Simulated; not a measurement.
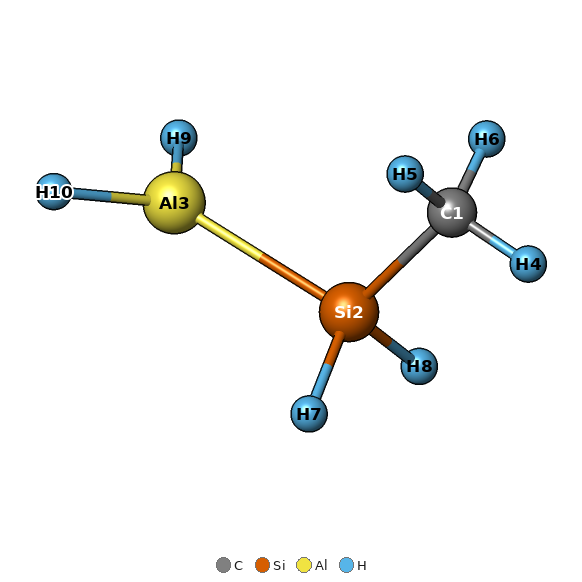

Harmonic vibrations computed with RKS PBE0-D4/def2-TZVP at a stationary point of the same level.

How many imaginary frequencies does it have?

Answer. A first-order saddle point: one imaginary frequency, 63i cm⁻¹.

List the wavenumbers.

Answer. 24 modes: 63i, 127, 163, 317, 379, 469, 533, 619, 666, 691, 776, 884, 890, 935, 1271, 1454, 1455, 1898, 1907, 2178, 2182, 3052, 3138, 3138 cm⁻¹.

Run time: a run of the PBE0-D4/def2-TZVP vibrational analysis behind this (10 atoms in its input) took 1.9 min (wall time) on 2 threads of Arm Neoverse V1. The host was shared, and the program was a development build.
